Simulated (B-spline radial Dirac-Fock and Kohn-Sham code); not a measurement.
The actinium atom, O2 (5p1/2) edge at 215.0 eV. The calculation used the first Born approximation on oscillator strengths in a Dirac–Hartree–Slater potential with a Latter tail, continuum alone (no white lines or fine structure) (a radial B-spline solver).

Predict the main features of the following plot. Energy-differential cross section of an inner-shell edge in electron energy loss, for the beam voltage and collection angle in the key.

The spectrum shows a saw-tooth edge that is largest at threshold: 30 b/eV just above threshold, 30 b/eV at most and 0.99 b/eV 300 eV higher, for 200 kV, 10 mrad. Integrated over the first 100 eV that is 1520 b. For 300 kV, 10 mrad the peak is 29 b/eV. For 60 kV, 5 mrad the peak is 22 b/eV.

Here it is:

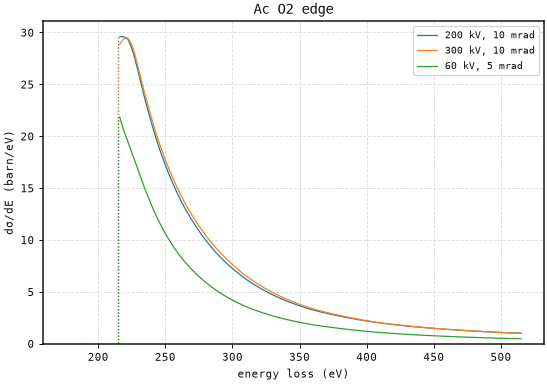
